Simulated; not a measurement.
# Cs on Ni(100): change of the work function, part 2 of 4

How does Cs on the hollow site change the work function of Ni(100) as the layer fills?

Plane-wave DFT, PBE, built-in PAW.

So far, work function, upper face (eV): step 2 (the clean slab) 4.88.

## (3) The covered slab, k-mesh 4×4×1, coverage 0.111 ML

System of this step: Cs/Ni(100). The cell holds 37 atoms: 36 Ni and 1 Cs. Its edges and angles: a = 7.467 Å, b = 7.467 Å, c = 26.593 Å, α = 90.0°, β = 90.0°, γ = 90.0°. Vacuum lies along c.

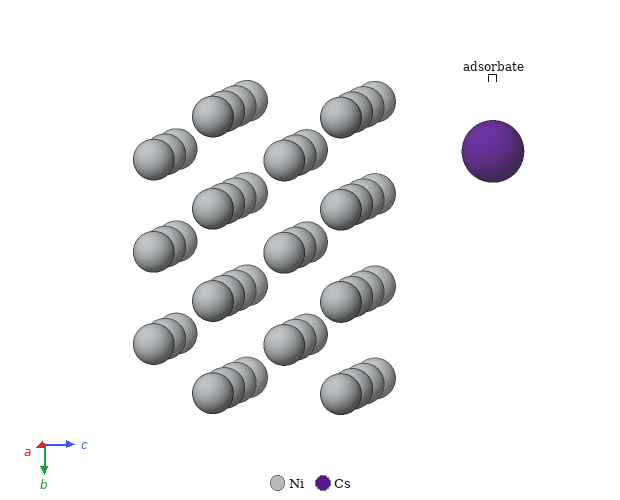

The cell of this step (nickel light grey, caesium purple). Some periodic images of atoms are drawn too.

The clean slab as it ended is repeated in the plane and the adsorbate is set on one face; the cell's size fixes the coverage, and the k-mesh shrinks with it to keep the sampling density about even. Adsorbate and upper layers relax, since the dipole depends on the height.

Input file input.yaml:

```yaml
crystal:
  lattice:
    - [7.4670476094, 0.0, 0.0]
    - [0.0, 7.4670476094, 0.0]
    - [0.0, 0.0, 26.5926339927]
  atoms:
    - { symbol: Ni, position: [0.1666666667, 0.1666666667, 0.3384395845], spin: 0.76 }
    - { symbol: Ni, position: [0.0, 0.0, 0.4046233255], spin: 0.69 }
    - { symbol: Ni, position: [0.1666666667, 0.1666666667, 0.471639965], spin: 0.7 }
    - { symbol: Ni, position: [0.0, 0.0, 0.5353219847], spin: 0.76 }
    - { symbol: Ni, position: [0.1666666667, 0.5, 0.3384395845], spin: 0.76 }
    - { symbol: Ni, position: [0.0, 0.3333333333, 0.4046233255], spin: 0.69 }
    - { symbol: Ni, position: [0.1666666667, 0.5, 0.471639965], spin: 0.7 }
    - { symbol: Ni, position: [0.0, 0.3333333333, 0.5353219847], spin: 0.76 }
    - { symbol: Ni, position: [0.1666666667, 0.8333333333, 0.3384395845], spin: 0.76 }
    - { symbol: Ni, position: [0.0, 0.6666666667, 0.4046233255], spin: 0.69 }
    - { symbol: Ni, position: [0.1666666667, 0.8333333333, 0.471639965], spin: 0.7 }
    - { symbol: Ni, position: [0.0, 0.6666666667, 0.5353219847], spin: 0.76 }
    - { symbol: Ni, position: [0.5, 0.1666666667, 0.3384395845], spin: 0.76 }
    - { symbol: Ni, position: [0.3333333333, 0.0, 0.4046233255], spin: 0.69 }
    - { symbol: Ni, position: [0.5, 0.1666666667, 0.471639965], spin: 0.7 }
    - { symbol: Ni, position: [0.3333333333, 0.0, 0.5353219847], spin: 0.76 }
    - { symbol: Ni, position: [0.5, 0.5, 0.3384395845], spin: 0.76 }
    - { symbol: Ni, position: [0.3333333333, 0.3333333333, 0.4046233255], spin: 0.69 }
    - { symbol: Ni, position: [0.5, 0.5, 0.471639965], spin: 0.7 }
    - { symbol: Ni, position: [0.3333333333, 0.3333333333, 0.5353219847], spin: 0.76 }
    - { symbol: Ni, position: [0.5, 0.8333333333, 0.3384395845], spin: 0.76 }
    - { symbol: Ni, position: [0.3333333333, 0.6666666667, 0.4046233255], spin: 0.69 }
    - { symbol: Ni, position: [0.5, 0.8333333333, 0.471639965], spin: 0.7 }
    - { symbol: Ni, position: [0.3333333333, 0.6666666667, 0.5353219847], spin: 0.76 }
    - { symbol: Ni, position: [0.8333333333, 0.1666666667, 0.3384395845], spin: 0.76 }
    - { symbol: Ni, position: [0.6666666667, 0.0, 0.4046233255], spin: 0.69 }
    - { symbol: Ni, position: [0.8333333333, 0.1666666667, 0.471639965], spin: 0.7 }
    - { symbol: Ni, position: [0.6666666667, 0.0, 0.5353219847], spin: 0.76 }
    - { symbol: Ni, position: [0.8333333333, 0.5, 0.3384395845], spin: 0.76 }
    - { symbol: Ni, position: [0.6666666667, 0.3333333333, 0.4046233255], spin: 0.69 }
    - { symbol: Ni, position: [0.8333333333, 0.5, 0.471639965], spin: 0.7 }
    - { symbol: Ni, position: [0.6666666667, 0.3333333333, 0.5353219847], spin: 0.76 }
    - { symbol: Ni, position: [0.8333333333, 0.8333333333, 0.3384395845], spin: 0.76 }
    - { symbol: Ni, position: [0.6666666667, 0.6666666667, 0.4046233255], spin: 0.69 }
    - { symbol: Ni, position: [0.8333333333, 0.8333333333, 0.471639965], spin: 0.7 }
    - { symbol: Ni, position: [0.6666666667, 0.6666666667, 0.5353219847], spin: 0.76 }
    - { symbol: Cs, position: [0.1666666667, 0.1666666667, 0.6615604155] }
magnetization:
  spin_polarized: true
kpoints:
  mp_grid: { grid: [4, 4, 1] }
hamiltonian:
  xc: pbe
scf:
  occupations: { method: fermi_dirac, width: 0.1 }
  convergence: { dr2_threshold: 1.0e-08 }
efield:
  axis: 3
  dipole_correction: true
  ramp_position: 0.97
  ramp_width: 0.06
relax:
  f_tol: 0.02
  max_steps: 60
  constraints:
    - { sites: [0, 1, 4, 5, 8, 9, 12, 13, 16, 17, 20, 21, 24, 25, 28, 29, 32, 33] }
output:
  write_potential: true
  write_density: true
  volumetric_format: npy
```

On the command line:

```
dft run input.yaml --threads 4 --pin off --max-ram 16384MiB --backend cpu --events-out ev --progress --plain --runs-dir out
```

Numbers of over 12 decimals in the logs are rounded to 6 here.

The log of the run:

```text
[...]
Crystal: 37 atoms, lattice volume = 1482.720 Å³
Basis set: ecut = 420 eV, 29025 PW (Γ), exchange–correlation on 100×100×360 points (8 copies of the dense FFT grid, shifted against one another)
Bands: 410, of which v1, the nominal top of the filled ones, is band 329 counted from 1 (328 counted from 0)
Symmetry: 8 space group operations
k-points: 6 of 16
[...]
Starting moments: Σ|m| = 26.19 μB on 36 of 37 sites
[...]
SCF iter   1: F=—  HF=-215852.575588 eV  |F-HF|=—  |Δ(HF+E_count)|=         —  Δρ=2.02e-2 (↑1.34e-2 ↓2.02e-2)  dr2=4.25e1  dr2_m=1.95e0  M=27.418 μB ∫|m|=28.619 μB  β_m=1.00  ethr=3.10e-3  p=-0.000 e·Å  D=-1.06e-7 V/Å  ΔV_dip=0.00 eV  dr2_dipole=1.09e0  V_vac-E_F(+/−)=7.06/7.06 eV  ⟨swp⟩=10.3  Hψ=24841  notcnv=0  defer=381
[...]
SCF iter  20: F=-215887.469654 eV  HF=-215887.469654 eV  |F-HF|=3.23e-9  |Δ(HF+E_count)|=   1.31e-9  Δρ=3.24e-7 (↑9.56e-8 ↓3.24e-7)  dr2=3.35e-9  dr2_m=2.16e-10  M=24.244 μB ∫|m|=27.786 μB  ethr=1.00e-12  p=1.095 e·Å  D=1.34e-1 V/Å  ΔV_dip=-3.55 eV  dr2_dipole=1.65e-10  V_vac-E_F(+/−)=1.34/4.90 eV  ⟨swp⟩=6.4  Hψ=28363  notcnv=0
SCF 1 converged in 20 iterations: F = -215887.469654 eV  dr2 = 3.35e-9
[...]
relax step   1: F+E_penalty+E_count = -215887.46965419 eV  Δ(F+E_penalty+E_count) = +0.000e0 eV  max|allowed force component| = 6.399e-1 eV/Å  Δτ_max = 0.0000 Å  (20 SCF iters, accepted)
[...]
SCF iter  13: F=-215887.536091 eV  HF=-215887.536091 eV  |F-HF|=6.00e-9  |Δ(HF+E_count)|=  5.82e-11  Δρ=2.12e-7 (↑4.28e-8 ↓2.12e-7)  dr2=1.14e-9  dr2_m=1.33e-10  M=24.214 μB ∫|m|=27.763 μB  ethr=1.00e-12  p=1.067 e·Å  D=1.30e-1 V/Å  ΔV_dip=-3.46 eV  dr2_dipole=8.91e-11  V_vac-E_F(+/−)=1.43/4.90 eV  ⟨swp⟩=6.3  Hψ=26537  notcnv=0
SCF 2 converged in 13 iterations: F = -215887.536091 eV  dr2 = 1.14e-9
relax step   2: F+E_penalty+E_count = -215887.53609057 eV  Δ(F+E_penalty+E_count) = -6.644e-2 eV  max|allowed force component| = 5.261e-1 eV/Å  Δτ_max = 0.1108 Å  (13 SCF iters, accepted)
SCF iter   1: F=—  HF=-215887.617016 eV  |F-HF|=—  |Δ(HF+E_count)|=         —  Δρ=6.42e-4 (↑5.43e-4 ↓6.42e-4)  dr2=5.57e-2  dr2_m=1.59e-3  M=24.182 μB ∫|m|=27.745 μB  β_m=1.00  ethr=6.10e-5  p=1.067 e·Å  D=1.30e-1 V/Å  ΔV_dip=-3.46 eV  dr2_dipole=2.09e-2  V_vac-E_F(+/−)=1.45/4.91 eV  ⟨swp⟩=6.9  Hψ=14882  notcnv=0  defer=110
[...]
SCF iter  16: F=-215887.614273 eV  HF=-215887.614273 eV  |F-HF|=1.10e-8  |Δ(HF+E_count)|=   1.02e-9  Δρ=4.13e-7 (↑7.52e-8 ↓4.13e-7)  dr2=8.27e-9  dr2_m=4.10e-10  M=24.166 μB ∫|m|=27.722 μB  ethr=1.00e-12  p=0.990 e·Å  D=1.21e-1 V/Å  ΔV_dip=-3.21 eV  dr2_dipole=1.62e-9  V_vac-E_F(+/−)=1.68/4.90 eV  ⟨swp⟩=6.1  Hψ=26335  notcnv=0
SCF 3 converged in 16 iterations: F = -215887.614273 eV  dr2 = 8.27e-9
relax step   3: F+E_penalty+E_count = -215887.61427278 eV  Δ(F+E_penalty+E_count) = -7.818e-2 eV  max|allowed force component| = 2.179e-1 eV/Å  Δτ_max = 0.1960 Å  (16 SCF iters, accepted)
[...]
relax step   4: F+E_penalty+E_count = -215887.62620070 eV  Δ(F+E_penalty+E_count) = -1.193e-2 eV  max|allowed force component| = 7.582e-2 eV/Å  Δτ_max = 0.1497 Å  (15 SCF iters, accepted)
SCF iter   1: F=—  HF=-215887.629311 eV  |F-HF|=—  |Δ(HF+E_count)|=         —  Δρ=1.34e-4 (↑1.02e-4 ↓1.34e-4)  dr2=3.20e-3  dr2_m=7.00e-5  M=24.118 μB ∫|m|=27.663 μB  β_m=1.00  ethr=9.89e-7  p=0.925 e·Å  D=1.13e-1 V/Å  ΔV_dip=-3.00 eV  dr2_dipole=1.32e-3  V_vac-E_F(+/−)=1.89/4.89 eV  ⟨swp⟩=6.2  Hψ=13859  notcnv=0  defer=152
[...]
SCF iter  14: F=-215887.627576 eV  HF=-215887.627576 eV  |F-HF|=7.92e-9  |Δ(HF+E_count)|=  8.73e-11  Δρ=3.65e-7 (↑4.87e-8 ↓3.65e-7)  dr2=7.09e-9  dr2_m=3.69e-10  M=24.121 μB ∫|m|=27.669 μB  ethr=1.00e-12  p=0.941 e·Å  D=1.15e-1 V/Å  ΔV_dip=-3.05 eV  dr2_dipole=1.49e-9  V_vac-E_F(+/−)=1.84/4.90 eV  ⟨swp⟩=5.7  Hψ=24119  notcnv=0
SCF 5 converged in 14 iterations: F = -215887.627576 eV  dr2 = 7.09e-9
relax step   5: F+E_penalty+E_count = -215887.62757629 eV  Δ(F+E_penalty+E_count) = -1.376e-3 eV  max|allowed force component| = 5.199e-3 eV/Å  Δτ_max = 0.0333 Å  (14 SCF iters, accepted)
NSCF: frozen V_eff on 6 k-points
[...]
SCF converged after 14 iterations
Magnetization: 24.1211 μB (340.5605 up, 316.4395 down)
Absolute magnetization: 27.6945 μB (∫|ρ↑−ρ↓|, with the PAW one-centre terms)
[...]
Per-site moments (μB) at R_I (Å): [(0.762897, 1.026719), (0.692916, 1.026719), (0.683901, 1.006807), (0.683732, 1.004932), (0.763765, 1.026719), (0.692916, 1.026719), (0.684119, 1.005688), (0.683732, 1.004932), (0.763765, 1.026719), (0.690369, 1.026719), (0.684119, 1.005688), (0.735431, 1.011849), (0.763765, 1.026719), (0.692916, 1.026719), (0.684119, 1.005688), (0.683732, 1.004932), (0.763287, 1.026719), (0.692916,  [...]
Free energy (F): -215887.627576 eV
[...]
Internal energy: -215885.491292 eV  (E = F + TS)
E sigma→0 (E₀):  -215886.559434 eV
Entropy (-TS):   -2.136284 eV (-57.737 meV/atom)
Fermi energy:    2.689570 eV
Dipole field:    D = 0.114836 V/Å  (p = 0.940966 e·Å, saw-weighted, corrected)
Work function:   Φ+ = 1.8415 eV   Φ− = 4.8953 eV
[...]
--- Forces (eV/Å), atoms counted from 1 ---
  atom   1  Ni    -0.00000000     0.00000000     0.32808451
  atom   2  Ni    -0.01684083    -0.01684083    -0.31482212
  atom   3  Ni    -0.00000000     0.00000000     0.00459397
  atom   4  Ni    -0.00148183    -0.00148183    -0.00519930
  atom   5  Ni     0.00000000     0.00066159     0.32932568
  atom   6  Ni    -0.01684083     0.01684083    -0.31482212
  atom   7  Ni     0.00000000     0.00184774     0.00238656
  atom   8  Ni    -0.00148183     0.00148183    -0.00519930
  atom   9  Ni     0.00000000    -0.00066159     0.32932568
  atom  10  Ni    -0.01484962     0.00000000    -0.33659415
  atom  11  Ni     0.00000000    -0.00184774     0.00238656
  atom  12  Ni     0.00125838     0.00000000     0.00066145
  atom  13  Ni     0.00066159     0.00000000     0.32932568
  atom  14  Ni     0.01684083    -0.01684083    -0.31482212
  atom  15  Ni     0.00184774     0.00000000     0.00238656
  atom  16  Ni     0.00148183    -0.00148183    -0.00519930
  atom  17  Ni     0.00114101     0.00114101     0.32786322
  atom  18  Ni     0.01684083     0.01684083    -0.31482212
  atom  19  Ni     0.00219206     0.00219206     0.00091973
  atom  20  Ni     0.00148183     0.00148183    -0.00519930
  atom  21  Ni     0.00114101    -0.00114101     0.32786322
  atom  22  Ni     0.01484962     0.00000000    -0.33659415
  atom  23  Ni     0.00219206    -0.00219206     0.00091973
  atom  24  Ni    -0.00125838     0.00000000     0.00066145
  atom  25  Ni    -0.00066159     0.00000000     0.32932568
  atom  26  Ni     0.00000000    -0.01484962    -0.33659415
  atom  27  Ni    -0.00184774     0.00000000     0.00238656
  atom  28  Ni     0.00000000     0.00125838     0.00066145
  atom  29  Ni    -0.00114101     0.00114101     0.32786322
  atom  30  Ni     0.00000000     0.01484962    -0.33659415
  atom  31  Ni    -0.00219206     0.00219206     0.00091973
  atom  32  Ni     0.00000000    -0.00125838     0.00066145
  atom  33  Ni    -0.00114101    -0.00114101     0.32786322
  atom  34  Ni    -0.00000000     0.00000000    -0.34841681
  atom  35  Ni    -0.00219206    -0.00219206     0.00091973
  atom  36  Ni    -0.00000000     0.00000000     0.00248827
  atom  37  Cs     0.00000000     0.00000000    -0.00481981
  max |Σ_I F_I| component: 9.45e-5 eV/Å
--- Band table (eV; the first three rows and the last of 12) ---
  k-point 0 ↑: bands = [... 325 lower, 2.0148, 2.0148, 2.0263, 2.1062, 2.1123, 2.1133, 2.1133, 2.1188, ... 77 higher]
  k-point 1 ↑: bands = [... 325 lower, 2.0249, 2.0792, 2.0802, 2.0902, 2.0949, 2.1008, 2.1165, 2.1248, ... 77 higher]
  k-point 2 ↑: bands = [... 325 lower, 2.0543, 2.0741, 2.0751, 2.0845, 2.0862, 2.0872, 2.0887, 2.1645, ... 77 higher]
  k-point 5 ↓: bands = [... 325 lower, 2.8811, 2.8831, 2.8831, 2.9954, 2.9974, 2.9974, 2.9989, 3.0537, ... 77 higher]
--- Relaxed structure (5 steps of the walk, 5 accepted, 0 SCFs on fresh bases) ---
  F+E_penalty+E_count = -215887.62757629 eV   max|allowed force component| = 5.199e-3 eV/Å
  atoms:
    - { symbol: Ni, position: [0.166667, 0.166667, 0.3384395845] }
    - { symbol: Ni, position: [1.6666659794015235e-11, 1.6666659794015235e-11, 0.404623] }
    - { symbol: Ni, position: [0.166667, 0.166667, 0.471311] }
    - { symbol: Ni, position: [-6.52354052605526e-5, -6.523540526055262e-5, 0.534874] }
    - { symbol: Ni, position: [0.166667, 0.500000, 0.3384395845] }
    - { symbol: Ni, position: [1.6666659794015235e-11, 0.333333, 0.404623] }
    - { symbol: Ni, position: [0.166667, 0.500804, 0.471598] }
    - { symbol: Ni, position: [-6.52354052605526e-5, 0.333399, 0.534874] }
    - { symbol: Ni, position: [0.166667, 0.833333, 0.3384395845] }
    - { symbol: Ni, position: [1.6666659794015235e-11, 0.666667, 0.404623] }
    - { symbol: Ni, position: [0.166667, 0.832529, 0.471598] }
    - { symbol: Ni, position: [0.000199689, 0.666667, 0.536055] }
    - { symbol: Ni, position: [0.500000, 0.166667, 0.3384395845] }
    - { symbol: Ni, position: [0.333333, 1.6666659794015235e-11, 0.404623] }
    - { symbol: Ni, position: [0.500804, 0.166667, 0.471598] }
    - { symbol: Ni, position: [0.333399, -6.523540526055258e-5, 0.534874] }
    - { symbol: Ni, position: [0.500000, 0.500000, 0.3384395845] }
    - { symbol: Ni, position: [0.333333, 0.333333, 0.404623] }
    - { symbol: Ni, position: [0.500559, 0.500559, 0.471736] }
    - { symbol: Ni, position: [0.333399, 0.333399, 0.534874] }
    - { symbol: Ni, position: [0.500000, 0.833333, 0.3384395845] }
    - { symbol: Ni, position: [0.333333, 0.666667, 0.404623] }
    - { symbol: Ni, position: [0.500559, 0.832774, 0.471736] }
    - { symbol: Ni, position: [0.333134, 0.666667, 0.536055] }
    - { symbol: Ni, position: [0.833333, 0.166667, 0.3384395845] }
    - { symbol: Ni, position: [0.666667, 1.6666659794015235e-11, 0.404623] }
    - { symbol: Ni, position: [0.832529, 0.166667, 0.471598] }
    - { symbol: Ni, position: [0.666667, 0.000199689, 0.536055] }
    - { symbol: Ni, position: [0.833333, 0.500000, 0.3384395845] }
    - { symbol: Ni, position: [0.666667, 0.333333, 0.404623] }
    - { symbol: Ni, position: [0.832774, 0.500559, 0.471736] }
    - { symbol: Ni, position: [0.666667, 0.333134, 0.536055] }
    - { symbol: Ni, position: [0.833333, 0.833333, 0.3384395845] }
    - { symbol: Ni, position: [0.666667, 0.666667, 0.404623] }
    - { symbol: Ni, position: [0.832774, 0.832774, 0.471736] }
    - { symbol: Ni, position: [0.666667, 0.666667, 0.535995] }
    - { symbol: Cs, position: [0.166667, 0.166667, 0.645646] }
```

It took 50 min on 4 threads of Arm Neoverse V1, shared host; peak memory 12 GiB; 3.2 h of CPU time.

The steps of the relaxation:

```tsv
step	energy less that of the first step (eV)	largest force component (eV/Å)
1	0.0000	0.6399
2	-0.0664	0.5261
3	-0.1446	0.2179
4	-0.1565	0.0758
5	-0.1579	0.0052
```

The run keeps the 8 symmetry operations that it works with, so distortions that break them were not tested.

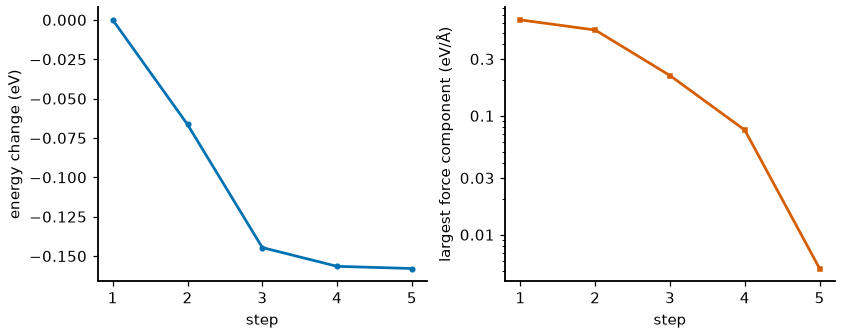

Energy and largest force along the relaxation.

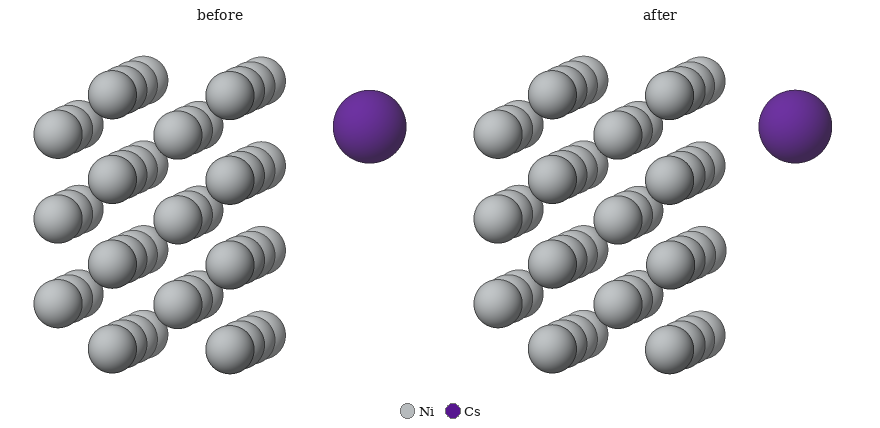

Before and after, at one scale.

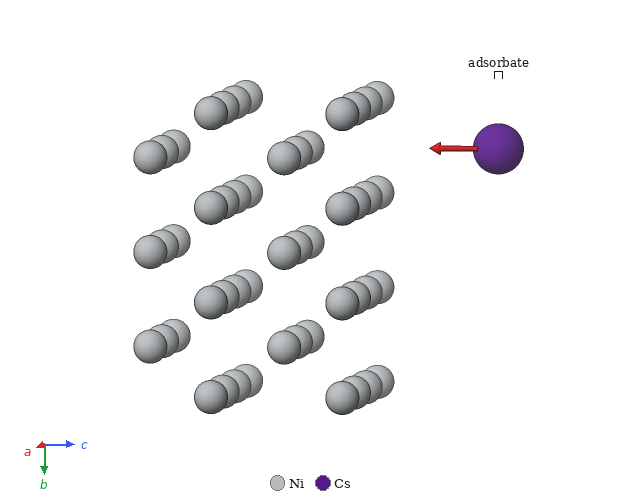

Displacements in the relaxation, exaggerated; the longest in the cell stands for 0.42 Å. Some periodic images of atoms are drawn too.

The atoms that moved most (Å):

```tsv
atom	dx	dy	dz	length
Cs37	0.000	0.000	-0.423	0.423
Ni32	0.000	-0.001	0.019	0.020
Ni24	-0.001	0.000	0.019	0.020
Ni12	0.001	0.000	0.019	0.020
Ni28	0.000	0.001	0.019	0.020
Ni36	0.000	0.000	0.018	0.018
Ni4	0.000	0.000	-0.012	0.012
Ni16	0.000	0.000	-0.012	0.012
```

Final coordinates:

```
Ni Cs
1.0
     7.46705    0.00000    0.00000
     0.00000    7.46705    0.00000
     0.00000    0.00000   26.59263
Ni Cs
36 1
Cartesian
  1.2445 1.2445 9.0000
  0.0000 0.0000 10.7600
  1.2445 1.2445 12.5334
  -0.0005 -0.0005 14.2237
  1.2445 3.7335 9.0000
  0.0000 2.4890 10.7600
  1.2445 3.7395 12.5410
  -0.0005 2.4895 14.2237
  1.2445 6.2225 9.0000
  0.0000 4.9780 10.7600
  1.2445 6.2165 12.5410
  0.0015 4.9780 14.2551
  3.7335 1.2445 9.0000
  2.4890 0.0000 10.7600
  3.7395 1.2445 12.5410
  2.4895 -0.0005 14.2237
  3.7335 3.7335 9.0000
  2.4890 2.4890 10.7600
  3.7377 3.7377 12.5447
  2.4895 2.4895 14.2237
  3.7335 6.2225 9.0000
  2.4890 4.9780 10.7600
  3.7377 6.2184 12.5447
  2.4875 4.9780 14.2551
  6.2225 1.2445 9.0000
  4.9780 0.0000 10.7600
  6.2165 1.2445 12.5410
  4.9780 0.0015 14.2551
  6.2225 3.7335 9.0000
  4.9780 2.4890 10.7600
  6.2184 3.7377 12.5447
  4.9780 2.4875 14.2551
  6.2225 6.2225 9.0000
  4.9780 4.9780 10.7600
  6.2184 6.2184 12.5447
  4.9780 4.9780 14.2535
  1.2445 1.2445 17.1694
```

This step gave:

```
energy at zero smearing        : -215886.5594 eV
total moment                   : 24.12 μB
work function, upper face      : 1.842 eV
work function, lower face      : 4.895 eV
dipole along the normal        : 0.9410 e·Å
step between the vacuum levels : -3.054 eV
```

Running mean over 1.76 Å of the planar mean; the ramp of the sawtooth is left out. Electron's electrostatic potential energy less the Fermi level against z:

```tsv
z (Å)	electron's electrostatic potential energy less the Fermi level (eV)
4	4.90
6	4.86
8	-1.70
10	-10.3
12	-10.2
14	-10.4
16	2.24
18	0.882
20	1.83
22	1.84
```

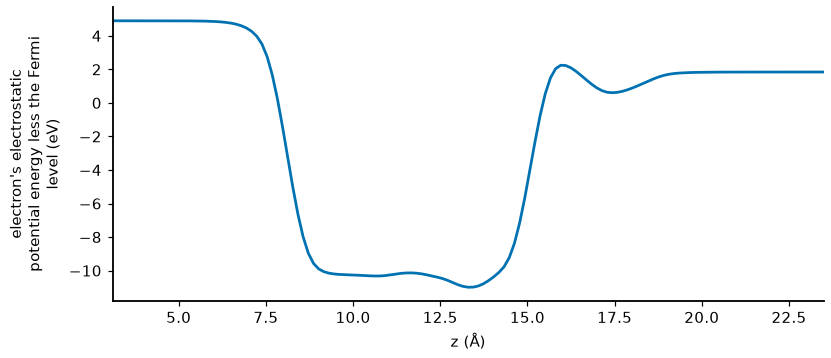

Electron's electrostatic potential energy less the Fermi level, plotted against z.

[end of part 2 of 4]

[Logs are printed without paths, hosts, clocks, repeated set-up lines and the standing remarks that a program may print on its own settings, such as how far it seeks lower states.]

[Hosts, paths, dates, database ids (printed as entryN), source tags and the programs' standing remarks are cut or masked in the printed files.]

[Maps of the electrostatic potential energy from the program leave out the sawtooth potential of an applied field or a dipole correction, so their vacuum need not be flat; planar profiles and work functions include it.]
